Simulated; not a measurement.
Run report: CH₆N₂SSi₂, molecular dynamics (part 1 of 5)

System: CH₆N₂SSi₂.
Method: UKS B3LYP-D4/STO-3G.

It belongs to a series of runs on one base structure; here: dynamics from the start. Figures and captions count atoms from 1; the log counts them from 0 in places.

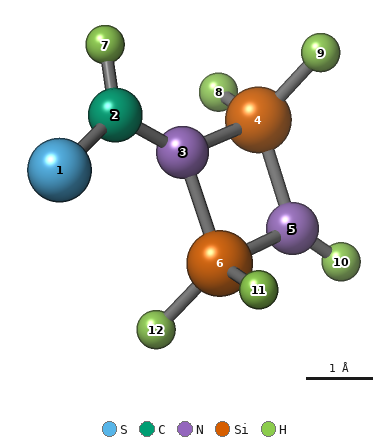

Fig. 1: The structure as given in the input (ball-and-stick view, seen at a tilt; atoms are numbered from 1 in the order of the input).

Input file:
```yaml
crystal:
  periodic: [false, false, false]
  atoms:
    - { symbol: S, position_ang: [1.989855, -2.437023, 0.193197] }
    - { symbol: C, position_ang: [1.635988, -0.936003, 0.725141] }
    - { symbol: "N", position_ang: [0.525148, -0.213959, 0.282416] }
    - { symbol: Si, position_ang: [-0.231107, 1.379795, 0.557426] }
    - { symbol: "N", position_ang: [-1.38599, 0.804871, -0.605752] }
    - { symbol: Si, position_ang: [-0.684164, -0.765544, -0.911084] }
    - { symbol: H, position_ang: [2.23358, -0.36546, 1.471019] }
    - { symbol: H, position_ang: [-0.705854, 1.606883, 1.912539] }
    - { symbol: H, position_ang: [0.587192, 2.519799, 0.177729] }
    - { symbol: H, position_ang: [-2.222417, 1.256998, -0.999688] }
    - { symbol: H, position_ang: [-0.183159, -0.993327, -2.255075] }
    - { symbol: H, position_ang: [-1.481971, -1.91223, -0.513867] }
magnetization:
  spin_polarized: true
basis:
  gaussian: { orbitals: STO-3G }
hamiltonian:
  xc: b3lyp
  dispersion: d4
md:
  timestep: 0.5
  n_steps: 140
  ensemble: nve
  temperature: 2000.0
  initial_velocities: maxwell_boltzmann
  seed: 565520
```

Run on 1 thread of Arm Neoverse V1, 24 GiB of memory available, shared host.

Launched with:
```bash
dft run input.yaml --threads 1 --pin off --max-ram 2048MiB --backend cpu --events-out ev --progress --plain --runs-dir out
```

The program's output:
```
Engine: dft, aarch64-unknown-linux-gnu
Functional definition: B3LYP
  parameter a0 = 0.2
  parameter ax = 0.72
  parameter ac = 0.81
  exchange = (1 - a0 - ax)*slater_x + ax*b88_x + a0*exact_x
  correlation = (1 - ac)*vwn_rpa_c + ac*lyp_c
656 factors; integrals over basis functions are off by at most 1.7e-5 eV
mean field evaluation 1: about -30347.0967 eV, gradient 2.6e1 eV
mean field evaluation 2: about -30344.2110 eV, gradient 3.4e1 eV
mean field evaluation 4: about -30351.3580 eV, gradient 3.1e0 eV
mean field evaluation 8: about -30351.3707 eV, gradient 4.4e-2 eV
mean field -30351.37070719 eV, -1115.3923005912 hartree, gradient 1.9e-5 eV, S^2 0.000000; 0 other end points of the search recorded, 0 dependent functions left out
the calculation of the forces begins
reference -30351.37091354 eV, -1115.3923081747 hartree; 35, 35 occupied and 13, 13 virtual orbitals, 656 factors
md step     0: t =     0.00 fs  T =  2000.0 K  F+E_penalty+E_count = -30352.00663866 eV  E_kin = 2.585200 eV  conserved = -30349.42143868 eV  (27 SCF iters)
these checks for a lower state are left out or cut short: starts, cluster_reference, orbital_swaps, neighbouring_geometries, increment
656 factors; integrals over basis functions are off by at most 1.7e-5 eV
mean field evaluation 16: about -30351.3520 eV, gradient 8.6e-3 eV
mean field -30351.30412934 eV, -1115.3898539003 hartree, gradient 1.6e-5 eV, S^2 0.000000; 0 other end points of the search recorded, 0 dependent functions left out
the calculation of the forces begins
reference -30351.30433574 eV, -1115.3898614855 hartree; 35, 35 occupied and 13, 13 virtual orbitals, 656 factors
md step     1: t =     0.50 fs  T =  1948.8 K  F+E_penalty+E_count = -30351.94026748 eV  E_kin = 2.519038 eV  conserved = -30349.42122925 eV  (30 SCF iters, 3 dispersion substeps)
[... from here on the SCF iterations and repeated set-up lines of each step are left out, up to the last step ...]
md step     2: t =     1.00 fs  T =  1807.0 K  F+E_penalty+E_count = -30351.75376002 eV  E_kin = 2.335671 eV  conserved = -30349.41808918 eV  (30 SCF iters, 3 dispersion substeps)
md step     3: t =     1.50 fs  T =  1614.6 K  F+E_penalty+E_count = -30351.49988880 eV  E_kin = 2.087076 eV  conserved = -30349.41281316 eV  (30 SCF iters, 3 dispersion substeps)
md step     4: t =     2.00 fs  T =  1433.3 K  F+E_penalty+E_count = -30351.26109505 eV  E_kin = 1.852724 eV  conserved = -30349.40837070 eV  (32 SCF iters, 3 dispersion substeps)
md step     5: t =     2.50 fs  T =  1313.2 K  F+E_penalty+E_count = -30351.10512143 eV  E_kin = 1.697415 eV  conserved = -30349.40770638 eV  (31 SCF iters, 3 dispersion substeps)
md step     6: t =     3.00 fs  T =  1263.2 K  F+E_penalty+E_count = -30351.04325766 eV  E_kin = 1.632759 eV  conserved = -30349.41049887 eV  (31 SCF iters, 3 dispersion substeps)
md step     7: t =     3.50 fs  T =  1253.6 K  F+E_penalty+E_count = -30351.03423632 eV  E_kin = 1.620383 eV  conserved = -30349.41385374 eV  (31 SCF iters, 3 dispersion substeps)
md step     8: t =     4.00 fs  T =  1245.1 K  F+E_penalty+E_count = -30351.02506011 eV  E_kin = 1.609406 eV  conserved = -30349.41565376 eV  (30 SCF iters, 3 dispersion substeps)
md step     9: t =     4.50 fs  T =  1213.0 K  F+E_penalty+E_count = -30350.98360118 eV  E_kin = 1.567863 eV  conserved = -30349.41573789 eV  (31 SCF iters, 3 dispersion substeps)
md step    10: t =     5.00 fs  T =  1152.0 K  F+E_penalty+E_count = -30350.90390442 eV  E_kin = 1.489081 eV  conserved = -30349.41482325 eV  (31 SCF iters, 3 dispersion substeps)
md step    11: t =     5.50 fs  T =  1070.0 K  F+E_penalty+E_count = -30350.79674052 eV  E_kin = 1.383134 eV  conserved = -30349.41360658 eV  (31 SCF iters, 3 dispersion substeps)
md step    12: t =     6.00 fs  T =   979.9 K  F+E_penalty+E_count = -30350.67917432 eV  E_kin = 1.266658 eV  conserved = -30349.41251637 eV  (31 SCF iters, 3 dispersion substeps)
md step    13: t =     6.50 fs  T =   894.1 K  F+E_penalty+E_count = -30350.56745826 eV  E_kin = 1.155652 eV  conserved = -30349.41180604 eV  (31 SCF iters, 3 dispersion substeps)
md step    14: t =     7.00 fs  T =   821.0 K  F+E_penalty+E_count = -30350.47275370 eV  E_kin = 1.061206 eV  conserved = -30349.41154729 eV  (31 SCF iters, 3 dispersion substeps)
md step    15: t =     7.50 fs  T =   764.5 K  F+E_penalty+E_count = -30350.39976693 eV  E_kin = 0.988169 eV  conserved = -30349.41159840 eV  (31 SCF iters, 3 dispersion substeps)
md step    16: t =     8.00 fs  T =   724.9 K  F+E_penalty+E_count = -30350.34869020 eV  E_kin = 0.937007 eV  conserved = -30349.41168355 eV  (31 SCF iters, 3 dispersion substeps)
md step    17: t =     8.50 fs  T =   702.1 K  F+E_penalty+E_count = -30350.31913850 eV  E_kin = 0.907524 eV  conserved = -30349.41161444 eV  (28 SCF iters, 3 dispersion substeps)
md step    18: t =     9.00 fs  T =   697.3 K  F+E_penalty+E_count = -30350.31282451 eV  E_kin = 0.901343 eV  conserved = -30349.41148188 eV  (31 SCF iters, 3 dispersion substeps)
md step    19: t =     9.50 fs  T =   712.2 K  F+E_penalty+E_count = -30350.33221701 eV  E_kin = 0.920573 eV  conserved = -30349.41164428 eV  (31 SCF iters, 3 dispersion substeps)
md step    20: t =    10.00 fs  T =   745.1 K  F+E_penalty+E_count = -30350.37551969 eV  E_kin = 0.963077 eV  conserved = -30349.41244234 eV  (30 SCF iters, 3 dispersion substeps)
md step    21: t =    10.50 fs  T =   787.9 K  F+E_penalty+E_count = -30350.43217241 eV  E_kin = 1.018394 eV  conserved = -30349.41377835 eV  (31 SCF iters, 3 dispersion substeps)
md step    22: t =    11.00 fs  T =   827.9 K  F+E_penalty+E_count = -30350.48494477 eV  E_kin = 1.070088 eV  conserved = -30349.41485723 eV  (31 SCF iters, 3 dispersion substeps)
md step    23: t =    11.50 fs  T =   856.5 K  F+E_penalty+E_count = -30350.52175397 eV  E_kin = 1.107171 eV  conserved = -30349.41458274 eV  (31 SCF iters, 3 dispersion substeps)
md step    24: t =    12.00 fs  T =   880.1 K  F+E_penalty+E_count = -30350.55047108 eV  E_kin = 1.137656 eV  conserved = -30349.41281550 eV  (31 SCF iters, 3 dispersion substeps)
md step    25: t =    12.50 fs  T =   918.6 K  F+E_penalty+E_count = -30350.59874092 eV  E_kin = 1.187425 eV  conserved = -30349.41131567 eV  (30 SCF iters, 3 dispersion substeps)
md step    26: t =    13.00 fs  T =   986.9 K  F+E_penalty+E_count = -30350.68784611 eV  E_kin = 1.275653 eV  conserved = -30349.41219283 eV  (31 SCF iters, 3 dispersion substeps)
md step    27: t =    13.50 fs  T =  1074.2 K  F+E_penalty+E_count = -30350.80362694 eV  E_kin = 1.388570 eV  conserved = -30349.41505715 eV  (31 SCF iters, 3 dispersion substeps)
md step    28: t =    14.00 fs  T =  1148.8 K  F+E_penalty+E_count = -30350.90223308 eV  E_kin = 1.484879 eV  conserved = -30349.41735363 eV  (31 SCF iters, 3 dispersion substeps)
md step    29: t =    14.50 fs  T =  1182.8 K  F+E_penalty+E_count = -30350.94623135 eV  E_kin = 1.528838 eV  conserved = -30349.41739301 eV  (32 SCF iters, 3 dispersion substeps)
md step    30: t =    15.00 fs  T =  1171.8 K  F+E_penalty+E_count = -30350.93028008 eV  E_kin = 1.514689 eV  conserved = -30349.41559152 eV  (32 SCF iters, 3 dispersion substeps)
md step    31: t =    15.50 fs  T =  1132.5 K  F+E_penalty+E_count = -30350.87720435 eV  E_kin = 1.463869 eV  conserved = -30349.41333532 eV  (32 SCF iters, 3 dispersion substeps)
md step    32: t =    16.00 fs  T =  1088.4 K  F+E_penalty+E_count = -30350.81853590 eV  E_kin = 1.406852 eV  conserved = -30349.41168435 eV  (31 SCF iters, 3 dispersion substeps)
md step    33: t =    16.50 fs  T =  1057.9 K  F+E_penalty+E_count = -30350.77836967 eV  E_kin = 1.367420 eV  conserved = -30349.41094929 eV  (31 SCF iters, 3 dispersion substeps)
md step    34: t =    17.00 fs  T =  1049.8 K  F+E_penalty+E_count = -30350.76781044 eV  E_kin = 1.356914 eV  conserved = -30349.41089680 eV  (31 SCF iters, 3 dispersion substeps)
md step    35: t =    17.50 fs  T =  1064.9 K  F+E_penalty+E_count = -30350.78761207 eV  E_kin = 1.376437 eV  conserved = -30349.41117468 eV  (31 SCF iters, 3 dispersion substeps)
md step    36: t =    18.00 fs  T =  1099.9 K  F+E_penalty+E_count = -30350.83328023 eV  E_kin = 1.421739 eV  conserved = -30349.41154098 eV  (28 SCF iters, 3 dispersion substeps)
md step    37: t =    18.50 fs  T =  1150.1 K  F+E_penalty+E_count = -30350.89862143 eV  E_kin = 1.486655 eV  conserved = -30349.41196661 eV  (32 SCF iters, 3 dispersion substeps)
md step    38: t =    19.00 fs  T =  1209.8 K  F+E_penalty+E_count = -30350.97633423 eV  E_kin = 1.563771 eV  conserved = -30349.41256370 eV  (31 SCF iters, 3 dispersion substeps)
md step    39: t =    19.50 fs  T =  1271.1 K  F+E_penalty+E_count = -30351.05654319 eV  E_kin = 1.643076 eV  conserved = -30349.41346714 eV  (30 SCF iters, 3 dispersion substeps)
md step    40: t =    20.00 fs  T =  1323.2 K  F+E_penalty+E_count = -30351.12505014 eV  E_kin = 1.710340 eV  conserved = -30349.41471038 eV  (31 SCF iters, 3 dispersion substeps)
md step    41: t =    20.50 fs  T =  1351.7 K  F+E_penalty+E_count = -30351.16326355 eV  E_kin = 1.747168 eV  conserved = -30349.41609512 eV  (31 SCF iters, 3 dispersion substeps)
md step    42: t =    21.00 fs  T =  1342.0 K  F+E_penalty+E_count = -30351.15179660 eV  E_kin = 1.734731 eV  conserved = -30349.41706558 eV  (31 SCF iters, 3 dispersion substeps)
md step    43: t =    21.50 fs  T =  1286.3 K  F+E_penalty+E_count = -30351.07935545 eV  E_kin = 1.662632 eV  conserved = -30349.41672308 eV  (31 SCF iters, 3 dispersion substeps)
md step    44: t =    22.00 fs  T =  1192.7 K  F+E_penalty+E_count = -30350.95595613 eV  E_kin = 1.541628 eV  conserved = -30349.41432852 eV  (31 SCF iters, 3 dispersion substeps)
md step    45: t =    22.50 fs  T =  1092.3 K  F+E_penalty+E_count = -30350.82231248 eV  E_kin = 1.411914 eV  conserved = -30349.41039866 eV  (32 SCF iters, 3 dispersion substeps)
md step    46: t =    23.00 fs  T =  1030.8 K  F+E_penalty+E_count = -30350.73973151 eV  E_kin = 1.332394 eV  conserved = -30349.40733736 eV  (32 SCF iters, 3 dispersion substeps)
md step    47: t =    23.50 fs  T =  1041.6 K  F+E_penalty+E_count = -30350.75405569 eV  E_kin = 1.346381 eV  conserved = -30349.40767492 eV  (32 SCF iters, 3 dispersion substeps)
md step    48: t =    24.00 fs  T =  1120.6 K  F+E_penalty+E_count = -30350.85978730 eV  E_kin = 1.448552 eV  conserved = -30349.41123556 eV  (30 SCF iters, 3 dispersion substeps)
md step    49: t =    24.50 fs  T =  1227.8 K  F+E_penalty+E_count = -30351.00250589 eV  E_kin = 1.587105 eV  conserved = -30349.41540137 eV  (32 SCF iters, 3 dispersion substeps)
md step    50: t =    25.00 fs  T =  1313.8 K  F+E_penalty+E_count = -30351.11622489 eV  E_kin = 1.698254 eV  conserved = -30349.41797057 eV  (31 SCF iters, 3 dispersion substeps)
md step    51: t =    25.50 fs  T =  1345.1 K  F+E_penalty+E_count = -30351.15710664 eV  E_kin = 1.738637 eV  conserved = -30349.41846970 eV  (31 SCF iters, 3 dispersion substeps)
md step    52: t =    26.00 fs  T =  1311.8 K  F+E_penalty+E_count = -30351.11305424 eV  E_kin = 1.695632 eV  conserved = -30349.41742264 eV  (32 SCF iters, 3 dispersion substeps)
md step    53: t =    26.50 fs  T =  1223.7 K  F+E_penalty+E_count = -30350.99728021 eV  E_kin = 1.581788 eV  conserved = -30349.41549230 eV  (31 SCF iters, 3 dispersion substeps)
md step    54: t =    27.00 fs  T =  1102.4 K  F+E_penalty+E_count = -30350.83824686 eV  E_kin = 1.425021 eV  conserved = -30349.41322618 eV  (34 SCF iters, 3 dispersion substeps)
md step    55: t =    27.50 fs  T =   974.4 K  F+E_penalty+E_count = -30350.67066325 eV  E_kin = 1.259566 eV  conserved = -30349.41109705 eV  (31 SCF iters, 3 dispersion substeps)
md step    56: t =    28.00 fs  T =   865.0 K  F+E_penalty+E_count = -30350.52760833 eV  E_kin = 1.118086 eV  conserved = -30349.40952198 eV  (32 SCF iters, 3 dispersion substeps)
md step    57: t =    28.50 fs  T =   792.9 K  F+E_penalty+E_count = -30350.43373413 eV  E_kin = 1.024942 eV  conserved = -30349.40879241 eV  (32 SCF iters, 3 dispersion substeps)
md step    58: t =    29.00 fs  T =   767.1 K  F+E_penalty+E_count = -30350.40055451 eV  E_kin = 0.991552 eV  conserved = -30349.40900282 eV  (32 SCF iters, 3 dispersion substeps)
md step    59: t =    29.50 fs  T =   785.1 K  F+E_penalty+E_count = -30350.42486580 eV  E_kin = 1.014818 eV  conserved = -30349.41004794 eV  (33 SCF iters, 3 dispersion substeps)
md step    60: t =    30.00 fs  T =   834.5 K  F+E_penalty+E_count = -30350.49032677 eV  E_kin = 1.078633 eV  conserved = -30349.41169337 eV  (32 SCF iters, 3 dispersion substeps)
md step    61: t =    30.50 fs  T =   895.5 K  F+E_penalty+E_count = -30350.57119874 eV  E_kin = 1.157552 eV  conserved = -30349.41364692 eV  (33 SCF iters, 3 dispersion substeps)
md step    62: t =    31.00 fs  T =   945.2 K  F+E_penalty+E_count = -30350.63727154 eV  E_kin = 1.221727 eV  conserved = -30349.41554412 eV  (33 SCF iters, 3 dispersion substeps)
md step    63: t =    31.50 fs  T =   961.8 K  F+E_penalty+E_count = -30350.66011622 eV  E_kin = 1.243258 eV  conserved = -30349.41685823 eV  (33 SCF iters, 3 dispersion substeps)
md step    64: t =    32.00 fs  T =   932.1 K  F+E_penalty+E_count = -30350.62168000 eV  E_kin = 1.204791 eV  conserved = -30349.41688885 eV  (32 SCF iters, 3 dispersion substeps)
md step    65: t =    32.50 fs  T =   858.4 K  F+E_penalty+E_count = -30350.52472349 eV  E_kin = 1.109594 eV  conserved = -30349.41512919 eV  (33 SCF iters, 3 dispersion substeps)
md step    66: t =    33.00 fs  T =   763.6 K  F+E_penalty+E_count = -30350.39914915 eV  E_kin = 0.987087 eV  conserved = -30349.41206226 eV  (32 SCF iters, 3 dispersion substeps)
md step    67: t =    33.50 fs  T =   683.6 K  F+E_penalty+E_count = -30350.29315044 eV  E_kin = 0.883634 eV  conserved = -30349.40951679 eV  (32 SCF iters, 3 dispersion substeps)
md step    68: t =    34.00 fs  T =   647.3 K  F+E_penalty+E_count = -30350.24593138 eV  E_kin = 0.836642 eV  conserved = -30349.40928900 eV  (31 SCF iters, 3 dispersion substeps)
md step    69: t =    34.50 fs  T =   658.2 K  F+E_penalty+E_count = -30350.26203658 eV  E_kin = 0.850853 eV  conserved = -30349.41118398 eV  (32 SCF iters, 3 dispersion substeps)
md step    70: t =    35.00 fs  T =   696.7 K  F+E_penalty+E_count = -30350.31389038 eV  E_kin = 0.900595 eV  conserved = -30349.41329535 eV  (32 SCF iters, 3 dispersion substeps)
md step    71: t =    35.50 fs  T =   738.4 K  F+E_penalty+E_count = -30350.36865581 eV  E_kin = 0.954476 eV  conserved = -30349.41417960 eV  (32 SCF iters, 3 dispersion substeps)
md step    72: t =    36.00 fs  T =   770.7 K  F+E_penalty+E_count = -30350.41009413 eV  E_kin = 0.996256 eV  conserved = -30349.41383798 eV  (31 SCF iters, 3 dispersion substeps)
md step    73: t =    36.50 fs  T =   794.7 K  F+E_penalty+E_count = -30350.44023536 eV  E_kin = 1.027185 eV  conserved = -30349.41305082 eV  (32 SCF iters, 3 dispersion substeps)
md step    74: t =    37.00 fs  T =   817.3 K  F+E_penalty+E_count = -30350.46891823 eV  E_kin = 1.056444 eV  conserved = -30349.41247381 eV  (32 SCF iters, 3 dispersion substeps)
md step    75: t =    37.50 fs  T =   844.5 K  F+E_penalty+E_count = -30350.50393890 eV  E_kin = 1.091601 eV  conserved = -30349.41233823 eV  (32 SCF iters, 3 dispersion substeps)
md step    76: t =    38.00 fs  T =   877.8 K  F+E_penalty+E_count = -30350.54713614 eV  E_kin = 1.134609 eV  conserved = -30349.41252719 eV  (28 SCF iters, 3 dispersion substeps)
md step    77: t =    38.50 fs  T =   915.2 K  F+E_penalty+E_count = -30350.59573037 eV  E_kin = 1.182960 eV  conserved = -30349.41277075 eV  (32 SCF iters, 3 dispersion substeps)
md step    78: t =    39.00 fs  T =   954.1 K  F+E_penalty+E_count = -30350.64609948 eV  E_kin = 1.233262 eV  conserved = -30349.41283741 eV  (32 SCF iters, 3 dispersion substeps)
md step    79: t =    39.50 fs  T =   993.7 K  F+E_penalty+E_count = -30350.69711237 eV  E_kin = 1.284441 eV  conserved = -30349.41267157 eV  (31 SCF iters, 3 dispersion substeps)
md step    80: t =    40.00 fs  T =  1035.5 K  F+E_penalty+E_count = -30350.75090682 eV  E_kin = 1.338469 eV  conserved = -30349.41243775 eV  (32 SCF iters, 3 dispersion substeps)
md step    81: t =    40.50 fs  T =  1081.5 K  F+E_penalty+E_count = -30350.81043813 eV  E_kin = 1.397983 eV  conserved = -30349.41245560 eV  (32 SCF iters, 3 dispersion substeps)
md step    82: t =    41.00 fs  T =  1131.0 K  F+E_penalty+E_count = -30350.87495088 eV  E_kin = 1.461952 eV  conserved = -30349.41299920 eV  (32 SCF iters, 3 dispersion substeps)
md step    83: t =    41.50 fs  T =  1177.6 K  F+E_penalty+E_count = -30350.93619785 eV  E_kin = 1.522113 eV  conserved = -30349.41408491 eV  (31 SCF iters, 3 dispersion substeps)
md step    84: t =    42.00 fs  T =  1209.4 K  F+E_penalty+E_count = -30350.97856519 eV  E_kin = 1.563233 eV  conserved = -30349.41533234 eV  (31 SCF iters, 3 dispersion substeps)
md step    85: t =    42.50 fs  T =  1213.9 K  F+E_penalty+E_count = -30350.98508765 eV  E_kin = 1.569089 eV  conserved = -30349.41599816 eV  (31 SCF iters, 3 dispersion substeps)
md step    86: t =    43.00 fs  T =  1186.0 K  F+E_penalty+E_count = -30350.94841489 eV  E_kin = 1.533061 eV  conserved = -30349.41535411 eV  (32 SCF iters, 3 dispersion substeps)
md step    87: t =    43.50 fs  T =  1135.1 K  F+E_penalty+E_count = -30350.88072570 eV  E_kin = 1.467287 eV  conserved = -30349.41343863 eV  (31 SCF iters, 3 dispersion substeps)
md step    88: t =    44.00 fs  T =  1083.5 K  F+E_penalty+E_count = -30350.81197678 eV  E_kin = 1.400469 eV  conserved = -30349.41150748 eV  (32 SCF iters, 3 dispersion substeps)
md step    89: t =    44.50 fs  T =  1052.0 K  F+E_penalty+E_count = -30350.77104100 eV  E_kin = 1.359869 eV  conserved = -30349.41117174 eV  (33 SCF iters, 3 dispersion substeps)
md step    90: t =    45.00 fs  T =  1044.5 K  F+E_penalty+E_count = -30350.76285085 eV  E_kin = 1.350181 eV  conserved = -30349.41267000 eV  (33 SCF iters, 3 dispersion substeps)
```

Cost: the B3LYP-D4/STO-3G dynamics run behind this (12 atoms in its input) took 13 min (wall time) on one thread of Arm Neoverse V1. The machine was shared with other jobs. The program was a development build.
